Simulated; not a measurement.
# Se on Al(111): change of the work function, part 2 of 4

Aim: the work function of Al(111) at several coverages of Se (fcc site), and the dipole that each adsorbate carries.

Plane-wave DFT, PBE, built-in PAW.

So far, work function, upper face (eV): step 2 (the clean slab) 4.02.

### 3. Adsorbate added, k-mesh 4×4×1, coverage 0.111 ML

System of this step: Se/Al(111). The cell holds 37 atoms: 36 Al and 1 Se. Cell: a = 8.591 Å, b = 8.591 Å, c = 26.809 Å, α = 90.0°, β = 90.0°, γ = 60.0°. Vacuum lies along c.

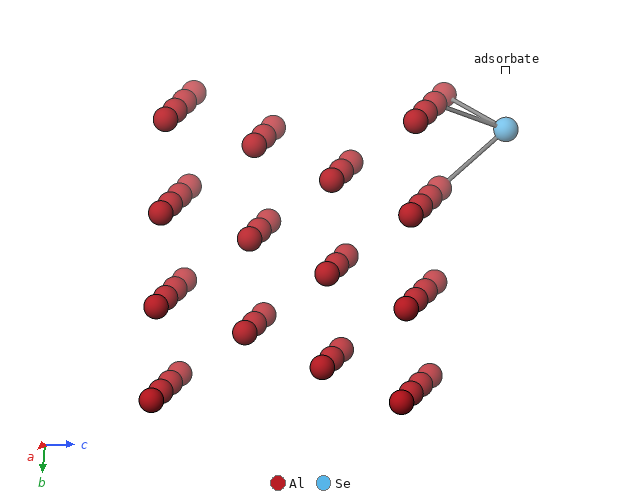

The cell of this step (aluminium red, selenium blue). Bonds to atoms that aren't drawn are left out. Some periodic images of atoms are drawn too.

The clean slab as it ended is repeated in the plane and the adsorbate is set on one face; the cell's size fixes the coverage, and the k-mesh shrinks with it to keep the sampling density about even. Adsorbate and upper layers relax, since the dipole depends on the height.

File input.yaml:

```yaml
crystal:
  lattice:
    - [8.5913473915, 0.0, 0.0]
    - [4.2956736957, 7.4403250937, 0.0]
    - [0.0, 0.0, 26.8090152073]
  atoms:
    - { symbol: Al, position: [0.0, 0.0, 0.3357079673] }
    - { symbol: Al, position: [0.1111111111, 0.1111111111, 0.4229274556] }
    - { symbol: Al, position: [0.2222222222, 0.2222222222, 0.5081857574] }
    - { symbol: Al, position: [0.0, 0.0, 0.5952293325] }
    - { symbol: Al, position: [0.0, 0.3333333333, 0.3357079673] }
    - { symbol: Al, position: [0.1111111111, 0.4444444444, 0.4229274556] }
    - { symbol: Al, position: [0.2222222222, 0.5555555556, 0.5081857574] }
    - { symbol: Al, position: [0.0, 0.3333333333, 0.5952293325] }
    - { symbol: Al, position: [0.0, 0.6666666667, 0.3357079673] }
    - { symbol: Al, position: [0.1111111111, 0.7777777778, 0.4229274556] }
    - { symbol: Al, position: [0.2222222222, 0.8888888889, 0.5081857574] }
    - { symbol: Al, position: [0.0, 0.6666666667, 0.5952293325] }
    - { symbol: Al, position: [0.3333333333, 0.0, 0.3357079673] }
    - { symbol: Al, position: [0.4444444444, 0.1111111111, 0.4229274556] }
    - { symbol: Al, position: [0.5555555556, 0.2222222222, 0.5081857574] }
    - { symbol: Al, position: [0.3333333333, 0.0, 0.5952293325] }
    - { symbol: Al, position: [0.3333333333, 0.3333333333, 0.3357079673] }
    - { symbol: Al, position: [0.4444444444, 0.4444444444, 0.4229274556] }
    - { symbol: Al, position: [0.5555555556, 0.5555555556, 0.5081857574] }
    - { symbol: Al, position: [0.3333333333, 0.3333333333, 0.5952293325] }
    - { symbol: Al, position: [0.3333333333, 0.6666666667, 0.3357079673] }
    - { symbol: Al, position: [0.4444444444, 0.7777777778, 0.4229274556] }
    - { symbol: Al, position: [0.5555555556, 0.8888888889, 0.5081857574] }
    - { symbol: Al, position: [0.3333333333, 0.6666666667, 0.5952293325] }
    - { symbol: Al, position: [0.6666666667, 0.0, 0.3357079673] }
    - { symbol: Al, position: [0.7777777778, 0.1111111111, 0.4229274556] }
    - { symbol: Al, position: [0.8888888889, 0.2222222222, 0.5081857574] }
    - { symbol: Al, position: [0.6666666667, 0.0, 0.5952293325] }
    - { symbol: Al, position: [0.6666666667, 0.3333333333, 0.3357079673] }
    - { symbol: Al, position: [0.7777777778, 0.4444444444, 0.4229274556] }
    - { symbol: Al, position: [0.8888888889, 0.5555555556, 0.5081857574] }
    - { symbol: Al, position: [0.6666666667, 0.3333333333, 0.5952293325] }
    - { symbol: Al, position: [0.6666666667, 0.6666666667, 0.3357079673] }
    - { symbol: Al, position: [0.7777777778, 0.7777777778, 0.4229274556] }
    - { symbol: Al, position: [0.8888888889, 0.8888888889, 0.5081857574] }
    - { symbol: Al, position: [0.6666666667, 0.6666666667, 0.5952293325] }
    - { symbol: Se, position: [0.1111111111, 0.1111111111, 0.6642920327] }
kpoints:
  mp_grid: { grid: [4, 4, 1] }
hamiltonian:
  xc: pbe
scf:
  occupations: { method: fermi_dirac, width: 0.1 }
  convergence: { dr2_threshold: 1.0e-08 }
efield:
  axis: 3
  dipole_correction: true
  ramp_position: 0.97
  ramp_width: 0.06
relax:
  f_tol: 0.02
  max_steps: 60
  constraints:
    - { sites: [0, 1, 4, 5, 8, 9, 12, 13, 16, 17, 20, 21, 24, 25, 28, 29, 32, 33] }
output:
  write_potential: true
  write_density: true
  volumetric_format: npy
```

Launch:

```bash
> dft run input.yaml --threads 2 --pin off --max-ram 4096MiB --backend cpu --events-out ev --progress --plain --runs-dir out
```

Numbers of over 12 decimals in the logs are rounded to 6 here.

Output:

```text
[...]
Crystal: 37 atoms, lattice volume = 1713.697 Å³
Basis set: ecut = 420 eV, 33479 PW (Γ), exchange–correlation on 120×120×360 points (8 copies of the dense FFT grid, shifted against one another)
Bands: 99, of which v1, the nominal top of the filled ones, is band 62 counted from 1 (61 counted from 0)
Symmetry: 6 space group operations
[...]
k-points: 4 of 16 (time reversal used)
[...]
SCF iter   1: F=—  HF=-24814.263266 eV  |F-HF|=—  |Δ(HF+E_count)|=         —  Δρ=1.49e-3  dr2=5.24e-1  ethr=1.77e-3  p=-0.107 e·Å  D=-1.13e-2 V/Å  ΔV_dip=0.30 eV  dr2_dipole=3.01e-2  V_vac-E_F(+/−)=4.26/3.96 eV  ⟨swp⟩=10.8  Hψ=2419  notcnv=0  defer=5
[...]
SCF iter   8: F=-24814.232935 eV  HF=-24814.232935 eV  |F-HF|=1.39e-8  |Δ(HF+E_count)|=   7.21e-8  Δρ=2.72e-7  dr2=2.16e-9  ethr=8.06e-12  p=-0.056 e·Å  D=-5.90e-3 V/Å  ΔV_dip=0.16 eV  dr2_dipole=6.44e-11  V_vac-E_F(+/−)=4.20/4.04 eV  ⟨swp⟩=11.0  Hψ=2711  notcnv=0
SCF 1 converged in 8 iterations: F = -24814.232935 eV  dr2 = 2.16e-9
[...]
relax step   1: F+E_penalty+E_count = -24814.23293499 eV  Δ(F+E_penalty+E_count) = +0.000e0 eV  max|allowed force component| = 6.277e-1 eV/Å  Δτ_max = 0.0000 Å  (8 SCF iters, accepted)
[...]
SCF iter   8: F=-24814.375555 eV  HF=-24814.375555 eV  |F-HF|=1.24e-8  |Δ(HF+E_count)|=   5.96e-8  Δρ=2.04e-7  dr2=1.51e-9  ethr=8.06e-12  p=-0.065 e·Å  D=-6.82e-3 V/Å  ΔV_dip=0.18 eV  dr2_dipole=3.77e-12  V_vac-E_F(+/−)=4.21/4.03 eV  ⟨swp⟩=10.2  Hψ=2512  notcnv=0
SCF 2 converged in 8 iterations: F = -24814.375555 eV  dr2 = 1.51e-9
relax step   2: F+E_penalty+E_count = -24814.37555480 eV  Δ(F+E_penalty+E_count) = -1.426e-1 eV  max|allowed force component| = 1.325e-1 eV/Å  Δτ_max = 0.1111 Å  (8 SCF iters, accepted)
SCF iter   1: F=—  HF=-24814.384593 eV  |F-HF|=—  |Δ(HF+E_count)|=         —  Δρ=3.92e-4  dr2=9.11e-3  ethr=6.98e-5  p=-0.065 e·Å  D=-6.82e-3 V/Å  ΔV_dip=0.18 eV  dr2_dipole=1.66e-4  V_vac-E_F(+/−)=4.21/4.03 eV  ⟨swp⟩=2.0  Hψ=847  notcnv=0  defer=17
[...]
SCF iter   7: F=-24814.382509 eV  HF=-24814.382509 eV  |F-HF|=1.00e-8  |Δ(HF+E_count)|=   5.89e-8  Δρ=3.23e-7  dr2=3.86e-9  ethr=8.06e-12  p=-0.061 e·Å  D=-6.45e-3 V/Å  ΔV_dip=0.17 eV  dr2_dipole=2.22e-11  V_vac-E_F(+/−)=4.20/4.03 eV  ⟨swp⟩=10.0  Hψ=2580  notcnv=0
SCF 3 converged in 7 iterations: F = -24814.382509 eV  dr2 = 3.86e-9
relax step   3: F+E_penalty+E_count = -24814.38250916 eV  Δ(F+E_penalty+E_count) = -6.954e-3 eV  max|allowed force component| = 5.691e-2 eV/Å  Δτ_max = 0.0294 Å  (7 SCF iters, accepted)
SCF iter   1: F=—  HF=-24814.383476 eV  |F-HF|=—  |Δ(HF+E_count)|=         —  Δρ=8.07e-5  dr2=7.55e-4  ethr=2.26e-6  p=-0.061 e·Å  D=-6.45e-3 V/Å  ΔV_dip=0.17 eV  dr2_dipole=3.44e-5  V_vac-E_F(+/−)=4.20/4.03 eV  ⟨swp⟩=2.0  Hψ=776  notcnv=0  defer=17
[...]
SCF iter   6: F=-24814.383100 eV  HF=-24814.383100 eV  |F-HF|=1.31e-8  |Δ(HF+E_count)|=   4.08e-8  Δρ=2.55e-7  dr2=3.42e-9  ethr=8.06e-12  p=-0.059 e·Å  D=-6.25e-3 V/Å  ΔV_dip=0.17 eV  dr2_dipole=2.25e-10  V_vac-E_F(+/−)=4.20/4.03 eV  ⟨swp⟩=10.0  Hψ=2575  notcnv=0
SCF 4 converged in 6 iterations: F = -24814.383100 eV  dr2 = 3.42e-9
relax step   4: F+E_penalty+E_count = -24814.38310000 eV  Δ(F+E_penalty+E_count) = -5.908e-4 eV  max|allowed force component| = 9.659e-3 eV/Å  Δτ_max = 0.0050 Å  (6 SCF iters, accepted)
NSCF: frozen V_eff on 4 k-points
[...]
SCF converged after 6 iterations
Free energy (F): -24814.383100 eV
[...]
Internal energy: -24813.886290 eV  (E = F + TS)
E sigma→0 (E₀):  -24814.134695 eV
Entropy (-TS):   -0.496810 eV (-13.427 meV/atom)
Fermi energy:    0.301217 eV
Dipole field:    D = -0.006252 V/Å  (p = -0.059211 e·Å, saw-weighted, corrected)
Work function:   Φ+ = 4.1969 eV   Φ− = 4.0293 eV
[...]
--- Forces (eV/Å), atoms counted from 1 ---
  atom   1  Al     0.07895291     0.04558348    -0.00519854
  atom   2  Al     0.00000000     0.00000000     0.11300762
  atom   3  Al    -0.00019581    -0.00011305     0.00006318
  atom   4  Al     0.00248499     0.00143471     0.00096814
  atom   5  Al     0.00000000    -0.09116697    -0.00519854
  atom   6  Al    -0.06656016    -0.07758328    -0.00826380
  atom   7  Al    -0.00058477     0.00033762    -0.00008445
  atom   8  Al     0.00000000    -0.00286942     0.00096814
  atom   9  Al     0.04905064    -0.02831940     0.03036842
  atom  10  Al     0.03390901     0.09643443    -0.00826380
  atom  11  Al    -0.00000000     0.00022610     0.00006318
  atom  12  Al    -0.00031212     0.00018020    -0.00021646
  atom  13  Al    -0.07895291     0.04558348    -0.00519854
  atom  14  Al    -0.10046917    -0.01885115    -0.00826380
  atom  15  Al     0.00000000    -0.00067523    -0.00008445
  atom  16  Al    -0.00248499     0.00143471     0.00096814
  atom  17  Al     0.00318330     0.00183788    -0.04072505
  atom  18  Al     0.00000000     0.00000000     0.00390441
  atom  19  Al     0.00058477     0.00033762    -0.00008445
  atom  20  Al     0.00011284     0.00006515     0.00024969
  atom  21  Al     0.00000000    -0.00367576    -0.04072505
  atom  22  Al    -0.03390901     0.09643443    -0.00826380
  atom  23  Al     0.00030754    -0.00017756     0.00147298
  atom  24  Al     0.00000000    -0.00013029     0.00024969
  atom  25  Al    -0.00000000     0.05663879     0.03036842
  atom  26  Al     0.10046917    -0.01885115    -0.00826380
  atom  27  Al     0.00019581    -0.00011305     0.00006318
  atom  28  Al     0.00000000    -0.00036040    -0.00021646
  atom  29  Al    -0.00318330     0.00183788    -0.04072505
  atom  30  Al     0.06656016    -0.07758328    -0.00826380
  atom  31  Al    -0.00000000     0.00035511     0.00147298
  atom  32  Al    -0.00011284     0.00006515     0.00024969
  atom  33  Al    -0.04905064    -0.02831940     0.03036842
  atom  34  Al    -0.00000000     0.00000000    -0.01836514
  atom  35  Al    -0.00030754    -0.00017756     0.00147298
  atom  36  Al     0.00031212     0.00018020    -0.00021646
  atom  37  Se     0.00000000    -0.00000000    -0.00965936
  max |Σ_I F_I| component: 1.59e-6 eV/Å
--- Band table (eV) ---
  k-point 0: bands = [... 58 lower, -0.3225, -0.1480, -0.1079, -0.0895, -0.0895, -0.0675, 0.1018, 0.1018, ... 33 higher]
  k-point 1: bands = [... 58 lower, -0.1520, -0.0059, 0.0090, 0.0595, 0.0721, 0.1311, 0.4114, 0.5110, ... 33 higher]
  k-point 2: bands = [... 58 lower, 0.0018, 0.3624, 0.4015, 0.4940, 0.5003, 0.5502, 0.7159, 0.7185, ... 33 higher]
  k-point 3: bands = [... 58 lower, -0.1062, 0.1936, 0.3490, 0.4129, 0.5477, 0.6144, 0.7579, 0.8302, ... 33 higher]
--- Relaxed structure (4 steps of the walk, 4 accepted, 0 SCFs on fresh bases) ---
  F+E_penalty+E_count = -24814.38310000 eV   max|allowed force component| = 9.659e-3 eV/Å
  atoms:
    - { symbol: Al, position: [1.1111113280699718e-11, 1.1111113280699722e-11, 0.3357079673] }
    - { symbol: Al, position: [0.111111, 0.111111, 0.422927] }
    - { symbol: Al, position: [0.220733, 0.220733, 0.510674] }
    - { symbol: Al, position: [-0.00808617, -0.00808617, 0.597800] }
    - { symbol: Al, position: [1.1111056519297335e-11, 0.333333, 0.3357079673] }
    - { symbol: Al, position: [0.111111, 0.444444, 0.422927] }
    - { symbol: Al, position: [0.220537, 0.556398, 0.507218] }
    - { symbol: Al, position: [-0.00808617, 0.349506, 0.597800] }
    - { symbol: Al, position: [-2.2222224060897133e-11, 0.666667, 0.3357079673] }
    - { symbol: Al, position: [0.111111, 0.777778, 0.422927] }
    - { symbol: Al, position: [0.220733, 0.891867, 0.510674] }
    - { symbol: Al, position: [0.000631957, 0.666351, 0.595327] }
    - { symbol: Al, position: [0.333333, 1.1111113280699722e-11, 0.3357079673] }
    - { symbol: Al, position: [0.444444, 0.111111, 0.422927] }
    - { symbol: Al, position: [0.556398, 0.220537, 0.507218] }
    - { symbol: Al, position: [0.349506, -0.00808617, 0.597800] }
    - { symbol: Al, position: [0.333333, 0.333333, 0.3357079673] }
    - { symbol: Al, position: [0.444444, 0.444444, 0.422927] }
    - { symbol: Al, position: [0.556398, 0.556398, 0.507218] }
    - { symbol: Al, position: [0.334886, 0.334886, 0.592782] }
    - { symbol: Al, position: [0.333333, 0.666667, 0.3357079673] }
    - { symbol: Al, position: [0.444444, 0.777778, 0.422927] }
    - { symbol: Al, position: [0.556014, 0.888660, 0.507423] }
    - { symbol: Al, position: [0.334886, 0.663561, 0.592782] }
    - { symbol: Al, position: [0.666667, -2.22222043069289e-11, 0.3357079673] }
    - { symbol: Al, position: [0.777778, 0.111111, 0.422927] }
    - { symbol: Al, position: [0.891867, 0.220733, 0.510674] }
    - { symbol: Al, position: [0.666351, 0.000631957, 0.595327] }
    - { symbol: Al, position: [0.666667, 0.333333, 0.3357079673] }
    - { symbol: Al, position: [0.777778, 0.444444, 0.422927] }
    - { symbol: Al, position: [0.888660, 0.556014, 0.507423] }
    - { symbol: Al, position: [0.663561, 0.334886, 0.592782] }
    - { symbol: Al, position: [0.666667, 0.666667, 0.3357079673] }
    - { symbol: Al, position: [0.777778, 0.777778, 0.422927] }
    - { symbol: Al, position: [0.888660, 0.888660, 0.507423] }
    - { symbol: Al, position: [0.666351, 0.666351, 0.595327] }
    - { symbol: Se, position: [0.111111, 0.111111, 0.663966] }
```

Run time: 2.3 min. Hardware: 2 threads of Arm Neoverse V1, shared host; peak memory 2.1 GiB; 4.4 min of CPU time.

The steps of the relaxation:

```csv
step,energy less that of the first step (eV),largest force component (eV/Å)
1,0.0000,0.6277
2,-0.1426,0.1325
3,-0.1496,0.0569
4,-0.1502,0.0097
```

The run keeps the 6 symmetry operations that it works with, so distortions that break them were not tested.

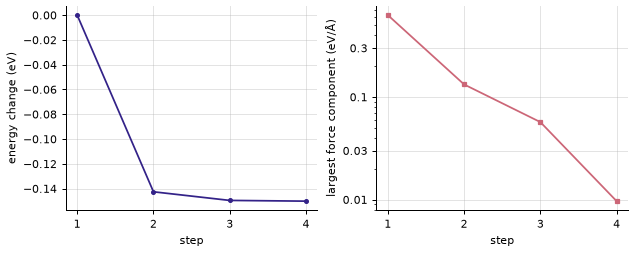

Energy and largest force along the relaxation.

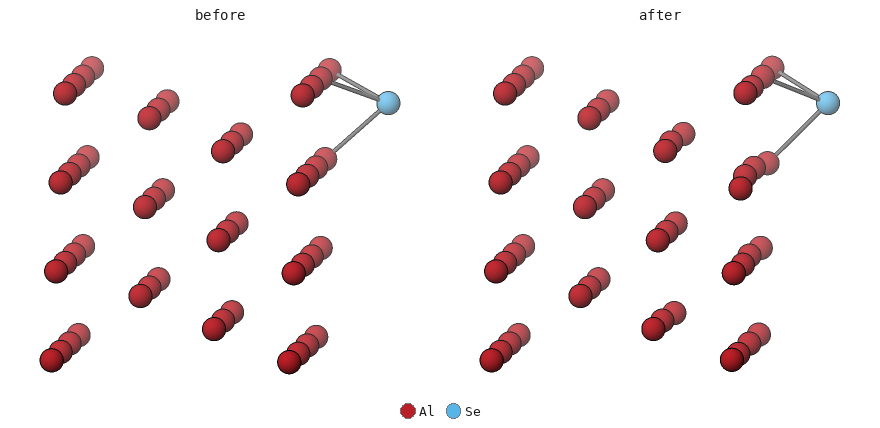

The structure before and after the relaxation, drawn at the same scale. Bonds to atoms that aren't drawn are left out.

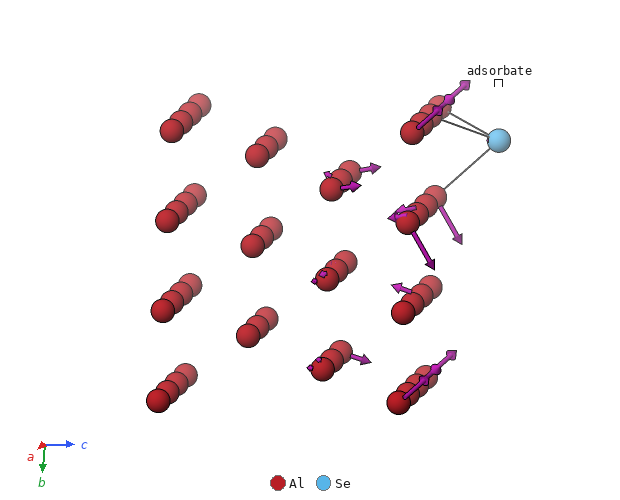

Displacements in the relaxation, exaggerated; the longest in the cell stands for 0.14 Å. Bonds to atoms that aren't drawn are left out. Some periodic images of atoms are drawn too.

The atoms that moved most (Å):

| atom | dx | dy | dz | length |
| --- | --- | --- | --- | --- |
| Al8 | 0.000 | 0.120 | 0.069 | 0.139 |
| Al4 | -0.104 | -0.060 | 0.069 | 0.139 |
| Al16 | 0.104 | -0.060 | 0.069 | 0.139 |
| Al3 | -0.019 | -0.011 | 0.067 | 0.070 |
| Al11 | 0.000 | 0.022 | 0.067 | 0.070 |
| Al27 | 0.019 | -0.011 | 0.067 | 0.070 |
| Al32 | -0.020 | 0.012 | -0.066 | 0.070 |
| Al20 | 0.020 | 0.012 | -0.066 | 0.070 |

The relaxed structure:

```
Al Se
1.0
     8.59135    0.00000    0.00000
     4.29567    7.44033    0.00000
     0.00000    0.00000   26.80902
Al Se
36 1
Direct
  0.00000 0.00000 0.33571
  0.11111 0.11111 0.42293
  0.22073 0.22073 0.51067
  0.99191 0.99191 0.59780
  0.00000 0.33333 0.33571
  0.11111 0.44444 0.42293
  0.22054 0.55640 0.50722
  0.99191 0.34951 0.59780
  0.00000 0.66667 0.33571
  0.11111 0.77778 0.42293
  0.22073 0.89187 0.51067
  0.00063 0.66635 0.59533
  0.33333 0.00000 0.33571
  0.44444 0.11111 0.42293
  0.55640 0.22054 0.50722
  0.34951 0.99191 0.59780
  0.33333 0.33333 0.33571
  0.44444 0.44444 0.42293
  0.55640 0.55640 0.50722
  0.33489 0.33489 0.59278
  0.33333 0.66667 0.33571
  0.44444 0.77778 0.42293
  0.55601 0.88866 0.50742
  0.33489 0.66356 0.59278
  0.66667 0.00000 0.33571
  0.77778 0.11111 0.42293
  0.89187 0.22073 0.51067
  0.66635 0.00063 0.59533
  0.66667 0.33333 0.33571
  0.77778 0.44444 0.42293
  0.88866 0.55601 0.50742
  0.66356 0.33489 0.59278
  0.66667 0.66667 0.33571
  0.77778 0.77778 0.42293
  0.88866 0.88866 0.50742
  0.66635 0.66635 0.59533
  0.11111 0.11111 0.66397
```

Numbers from this step:

```
energy at zero smearing        : -24814.1347 eV
work function, upper face      : 4.197 eV
work function, lower face      : 4.029 eV
dipole along the normal        : -0.05921 e·Å
step between the vacuum levels : 0.1676 eV
```

Running mean over 2.338 Å of the planar mean; the ramp of the sawtooth is left out. Electron's electrostatic potential energy less the Fermi level against z:

```csv
z (Å),electron's electrostatic potential energy less the Fermi level (eV)
4,4.03
5,4.02
6,3.93
7,2.93
8,-1.36
9,-4.40
10,-4.57
11,-4.60
12,-4.76
13,-4.75
14,-4.63
15,-4.64
16,-4.54
17,-1.85
18,2.19
19,3.59
20,4.13
21,4.19
22,4.20
23,4.20
```

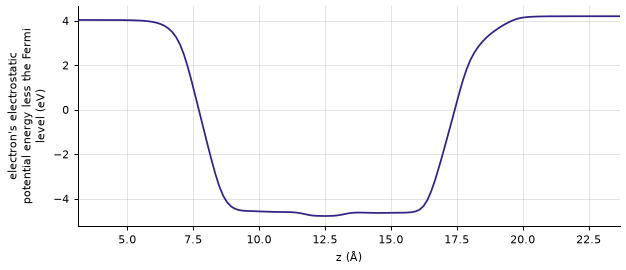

Electron's electrostatic potential energy less the Fermi level against z.

The relaxation took 4 steps and lowered the energy by 0.15 eV; the largest force on the free atoms ends at 0.0097 eV/Å.

The covered face has 4.20 eV, +0.18 eV against the clean one; the bare back face has moved by +0.01 eV, a measure of how thin the slab is.

(Part 2 of 4 ends here.)

[Logs are printed without paths, hosts, clocks, repeated set-up lines and the standing remarks that a program may print on its own settings, such as how far it seeks lower states.]

[Hosts, paths, dates, database ids (printed as entryN), source tags and the programs' standing remarks are cut or masked in the printed files.]

[Maps of the electrostatic potential energy from the program leave out the sawtooth potential of an applied field or a dipole correction, so their vacuum need not be flat; planar profiles and work functions include it.]
